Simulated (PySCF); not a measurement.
**ROCCSD(T)/STO-3G run of GeH2Cl (SMILES [Cl][GeH2])**

What is the energy change on altering one bond length of GeH2Cl at ROCCSD(T)/STO-3G? Input form: a Python script.

Program for the calculation: PySCF 2.14.0.

7 further runs of the same task are left out: 7 set aside as unsound or not needed.

### 1 The molecule

GeH2Cl has 4 atoms, charge 0, and is taken as a doublet. SMILES: `[Cl][GeH2]`. The coordinates come from a PBE0-D4/def2-TZVP relaxation.

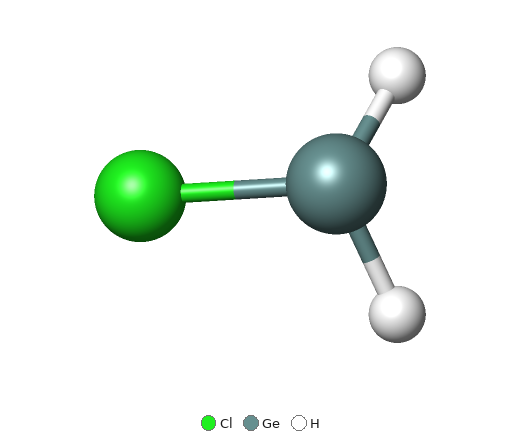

Viewed from a chosen angle; chlorine green, germanium teal, hydrogen white.

### 2 A single-point energy at ROCCSD(T)/STO-3G

Input file job.py:

```python
from pyscf import gto, cc

molecule = gto.M(
    atom='''
Cl    -2.953453     0.576744     1.877443
Ge     0.201634    -0.852455    -0.267585
H      0.137383     0.490573    -2.861423
H      2.614247    -0.214862     1.251566
''',
    unit='bohr',
    verbose=3,
    charge=0,
    basis='sto-3g',
    max_memory=1860,
    spin=1,
)

mf = molecule.ROHF()
mf.conv_tol = 1e-10
mf.kernel()
if not mf.converged:
    mf = mf.newton().run(mf.mo_coeff, mf.mo_occ)

mycc = cc.CCSD(mf, frozen=14)
mycc.kernel()
e_t = mycc.ccsd_t()
energy = mycc.e_tot + e_t
print('E = %.10f Eh' % energy)
```

Command:

```
$ OMP_NUM_THREADS=1 python job.py
```

Standard output:

```text
converged SCF energy = -2507.50606169818

WARN: RCCSD method does not support ROHF method. ROHF object is converted to UHF object and UCCSD method is called.

E(UCCSD) = -2507.555007046126  E_corr = -0.04894534794627065
UCCSD(T) correction = -0.000716845800430868
E = -2507.5557238919 Eh
```

Wall time 0.97 s (1 thread of Arm Neoverse V1, shared host); peak memory 0.12 GiB.

### 3 The distorted shape, same level

Input file input.py:

```python
from pyscf import gto, scf, cc

mol = gto.Mole()
mol.atom = '''
Cl    -1.522100    -0.547632     2.640604
Ge     0.147500    -1.303932     1.505504
H      0.072700     0.259600    -1.514200
H      1.424200    -0.966532     2.309404
'''
mol.spin = 1
mol.max_memory = 1860
mol.verbose = 4
mol.basis = 'sto-3g'
mol.build()

mf = scf.ROHF(mol)
mf.conv_tol = 1e-10
mf.kernel()
if not mf.converged:
    mf = mf.newton().run(mf.mo_coeff, mf.mo_occ)

mycc = cc.CCSD(mf, frozen=14)
mycc.kernel()
e_t = mycc.ccsd_t()
energy = mycc.e_tot + e_t
print('Final energy', energy)
```

Command:

```
$ OMP_NUM_THREADS=1 python input.py
```

Standard output:

```text
PySCF version 2.14.0

[INPUT] num. atoms = 4
[INPUT] num. electrons = 51
[INPUT] charge = 0
[INPUT] spin (= nelec alpha-beta = 2S) = 1
[INPUT] symmetry False subgroup None
[INPUT] Mole.unit = angstrom
[INPUT] Symbol           X                Y                Z      unit          X                Y                Z       unit  Magmom
[INPUT]  1 Cl    -1.522100000000  -0.547632000000   2.640604000000 AA   -2.876352134200  -1.034874497048   4.990018363431 Bohr   0.0
[INPUT]  2 Ge     0.147500000000  -1.303932000000   1.505504000000 AA    0.278734603373  -2.464074365056   2.844990239437 Bohr   0.0
[INPUT]  3 H      0.072700000000   0.259600000000  -1.514200000000 AA    0.137383089256   0.490572901937  -2.861423297816 Bohr   0.0
[INPUT]  4 H      1.424200000000  -0.966532000000   2.309404000000 AA    2.691347946606  -1.826480770628   4.364141070975 Bohr   0.0

nuclear repulsion = 154.57643528449
number of shells = 15
number of NR pGTOs = 87
number of NR cGTOs = 29
basis = sto-3g
ecp = {}

******** <class 'pyscf.scf.rohf.ROHF'> ********
method = ROHF
initial guess = minao
damping factor = 0
level_shift factor = 0
DIIS = <class 'pyscf.scf.diis.CDIIS'>
diis_start_cycle = 1
diis_space = 8
diis_damp = 0
SCF conv_tol = 1e-10
SCF conv_tol_grad = None
SCF max_cycles = 50
direct_scf = True
direct_scf_tol = 1e-13
num. doubly occ = 25  num. singly occ = 1
Set gradient conv threshold to 1e-05
init E= -2504.02239881767
  HOMO = -0.263022644745456  LUMO = -0.207868811339445  gap/eV = 1.50081
cycle= 1 E= -2506.99875132957  delta_E= -2.98  |g|= 0.339  |ddm|= 1.74
  HOMO = -0.10008847528686  LUMO = 0.170751940409931  gap/eV = 7.36994
cycle= 2 E= -2506.99484211635  delta_E= 0.00391  |g|= 0.217  |ddm|=  2.1

WARN: HOMO 0.0515121198570038 >= LUMO -0.0344822550428727

cycle= 3 E= -2506.99413371013  delta_E= 0.000708  |g|= 0.219  |ddm|= 2.13
  HOMO = -0.0750247775999653  LUMO = 0.0698826458081727  gap/eV = 3.94313
cycle= 4 E= -2507.36065941022  delta_E= -0.367  |g|= 0.0757  |ddm|= 1.52
  HOMO = -0.106977706061692  LUMO = 0.134707298474751  gap/eV = 6.57658
cycle= 5 E= -2507.37169794479  delta_E= -0.011  |g|= 0.043  |ddm|= 0.447
  HOMO = -0.096390046608564  LUMO = 0.144385904805169  gap/eV = 6.55185
cycle= 6 E= -2507.37555287753  delta_E= -0.00385  |g|= 0.00891  |ddm|= 0.148
  HOMO = -0.0912403880871808  LUMO = 0.142215792752016  gap/eV = 6.35267
cycle= 7 E= -2507.37558770917  delta_E= -3.48e-05  |g|= 0.00631  |ddm|= 0.0403
  HOMO = -0.0900060571467432  LUMO = 0.137937783021085  gap/eV = 6.20267
cycle= 8 E= -2507.37563040241  delta_E= -4.27e-05  |g|= 0.0042  |ddm|= 0.0314
  HOMO = -0.088478263327111  LUMO = 0.139332117333343  gap/eV = 6.19904
cycle= 9 E= -2507.37565518062  delta_E= -2.48e-05  |g|= 0.00231  |ddm|= 0.0212
  HOMO = -0.0883997750719496  LUMO = 0.138839688567832  gap/eV = 6.18350
cycle= 10 E= -2507.37566634901  delta_E= -1.12e-05  |g|= 0.000407  |ddm|= 0.00866
  HOMO = -0.0882111652607656  LUMO = 0.138796585400679  gap/eV = 6.17720
cycle= 11 E= -2507.37566665741  delta_E= -3.08e-07  |g|= 0.000157  |ddm|= 0.00121
  HOMO = -0.0881576530262856  LUMO = 0.138719411594949  gap/eV = 6.17364
cycle= 12 E= -2507.37566671309  delta_E= -5.57e-08  |g|= 7.02e-05  |ddm|= 0.000722
  HOMO = -0.0881749487122078  LUMO = 0.138749434237357  gap/eV = 6.17493
cycle= 13 E= -2507.37566672335  delta_E= -1.03e-08  |g|= 3.1e-05  |ddm|= 0.000304
  HOMO = -0.0881781071181351  LUMO = 0.138751261964702  gap/eV = 6.17506
cycle= 14 E= -2507.37566672459  delta_E= -1.24e-09  |g|= 1.77e-05  |ddm|= 0.000131
  HOMO = -0.0881780417555341  LUMO = 0.138750588906778  gap/eV = 6.17504
cycle= 15 E= -2507.37566672518  delta_E= -5.94e-10  |g|= 6.78e-06  |ddm|= 7.55e-05
  HOMO = -0.0881780932203133  LUMO = 0.138750598415146  gap/eV = 6.17504
cycle= 16 E= -2507.37566672526  delta_E= -7.64e-11  |g|= 3.26e-06  |ddm|= 2.58e-05
  HOMO = -0.0881781081004946  LUMO = 0.138750664310579  gap/eV = 6.17505
Extra cycle  E= -2507.37566672526  delta_E= 1.82e-12  |g|= 2.75e-06  |ddm|= 1.43e-05
converged SCF energy = -2507.37566672526

WARN: RCCSD method does not support ROHF method. ROHF object is converted to UHF object and UCCSD method is called.

******** <class 'pyscf.cc.uccsd.UCCSD'> ********
CC2 = 0
CCSD nocc = (np.int64(12), np.int64(11)), nmo = (15, 15)
frozen orbitals 14
max_cycle = 50
direct = 0
conv_tol = 1e-07
conv_tol_normt = 1e-06
diis_space = 6
diis_start_cycle = 0
diis_start_energy_diff = 1e+09
Init t2, MP2 energy = -0.0335493489806506
Init E_corr(UCCSD) = -0.0335510357469422
cycle = 1  E_corr(UCCSD) = -0.042391605024609  dE = -0.00884056928  norm(t1,t2) = 0.0618115
cycle = 2  E_corr(UCCSD) = -0.0463321828047045  dE = -0.00394057778  norm(t1,t2) = 0.0265012
cycle = 3  E_corr(UCCSD) = -0.0489922759927284  dE = -0.00266009319  norm(t1,t2) = 0.0135823
cycle = 4  E_corr(UCCSD) = -0.0491803456238205  dE = -0.000188069631  norm(t1,t2) = 0.00338427
cycle = 5  E_corr(UCCSD) = -0.0491058399996044  dE = 7.45056242e-05  norm(t1,t2) = 0.00184717
cycle = 6  E_corr(UCCSD) = -0.0491231390296272  dE = -1.729903e-05  norm(t1,t2) = 0.000983291
cycle = 7  E_corr(UCCSD) = -0.0491165394499216  dE = 6.59957971e-06  norm(t1,t2) = 0.000752829
cycle = 8  E_corr(UCCSD) = -0.0491254352834573  dE = -8.89583354e-06  norm(t1,t2) = 0.000558882
cycle = 9  E_corr(UCCSD) = -0.0491267834878179  dE = -1.34820436e-06  norm(t1,t2) = 0.000336079
cycle = 10  E_corr(UCCSD) = -0.0491306238025869  dE = -3.84031477e-06  norm(t1,t2) = 0.000250829
cycle = 11  E_corr(UCCSD) = -0.0491292251129194  dE = 1.39868967e-06  norm(t1,t2) = 0.000209849
cycle = 12  E_corr(UCCSD) = -0.0491282394844461  dE = 9.85628473e-07  norm(t1,t2) = 0.00015592
cycle = 13  E_corr(UCCSD) = -0.0491287972835717  dE = -5.57799126e-07  norm(t1,t2) = 8.67178e-05
cycle = 14  E_corr(UCCSD) = -0.0491307126973731  dE = -1.9154138e-06  norm(t1,t2) = 3.7839e-05
cycle = 15  E_corr(UCCSD) = -0.0491313394515678  dE = -6.26754195e-07  norm(t1,t2) = 1.66743e-05
cycle = 16  E_corr(UCCSD) = -0.0491313483712432  dE = -8.91967544e-09  norm(t1,t2) = 1.11882e-05
cycle = 17  E_corr(UCCSD) = -0.0491312506899529  dE = 9.76812903e-08  norm(t1,t2) = 9.31746e-06
cycle = 18  E_corr(UCCSD) = -0.0491311150550508  dE = 1.35634902e-07  norm(t1,t2) = 7.53653e-06
cycle = 19  E_corr(UCCSD) = -0.0491310932006506  dE = 2.18544002e-08  norm(t1,t2) = 5.30484e-06
cycle = 20  E_corr(UCCSD) = -0.0491311530690467  dE = -5.98683961e-08  norm(t1,t2) = 3.7603e-06
cycle = 21  E_corr(UCCSD) = -0.0491311885300233  dE = -3.54609766e-08  norm(t1,t2) = 3.13437e-06
cycle = 22  E_corr(UCCSD) = -0.0491311955844941  dE = -7.05447077e-09  norm(t1,t2) = 2.73294e-06
cycle = 23  E_corr(UCCSD) = -0.0491311490729351  dE = 4.6511559e-08  norm(t1,t2) = 2.24211e-06
cycle = 24  E_corr(UCCSD) = -0.049131119110297  dE = 2.99626381e-08  norm(t1,t2) = 1.59144e-06
cycle = 25  E_corr(UCCSD) = -0.0491311095326809  dE = 9.57761613e-09  norm(t1,t2) = 9.86714e-07
UCCSD converged
E(UCCSD) = -2507.424797834789  E_corr = -0.04913110953268085
UCCSD(T) correction = -0.00104774310507254
Final energy -2507.4258455778945
```

It took 1.1 s on 1 thread of Arm Neoverse V1, shared host; peak memory 0.12 GiB.

### 4 Outcome

At ROCCSD(T)/STO-3G, 14 core orbitals frozen:

| quantity | value |
| --- | --- |
| first shape: total energy | -2507.55572 Eh |
| first shape: dipole moment (Hartree–Fock density) | 3.22 D |
| first shape: correlation energy (14 core orbitals frozen) | -49.7 mEh |
| first shape: (T) correction | -0.72 mEh |
| first shape: ⟨S²⟩ of the reference determinant | 0.750 |
| first shape: T1 diagnostic | 0.007 |
| distorted shape: total energy | -2507.42585 Eh |
| distorted shape: dipole moment (Hartree–Fock density) | 2.63 D |
| distorted shape: correlation energy (14 core orbitals frozen) | -50.2 mEh |
| distorted shape: (T) correction | -1.05 mEh |
| distorted shape: ⟨S²⟩ of the reference determinant | 0.750 |
| distorted shape: T1 diagnostic | 0.009 |
| energy change with the Ge2–H3 bond stretched from 1.546 to 3.401 Å | 3.534 eV |

With the Ge2–H3 bond stretched from 1.546 to 3.401 Å the energy rises by 3.53 eV (341 kJ/mol). The first shape isn't relaxed at this level, so the change isn't measured from a minimum. The minimal basis adds a large error of its own. Mulliken charges (first shape) of the mean-field density run from -0.39 on Cl1 to +0.59 on Ge2; they depend strongly on the basis. The triples (first shape) make up 1.4 % of the correlation energy. Mulliken charges (distorted shape) of the mean-field density run from -0.41 on Cl1 to +0.57 on Ge2; they depend strongly on the basis. The triples (distorted shape) make up 2.1 % of the correlation energy.
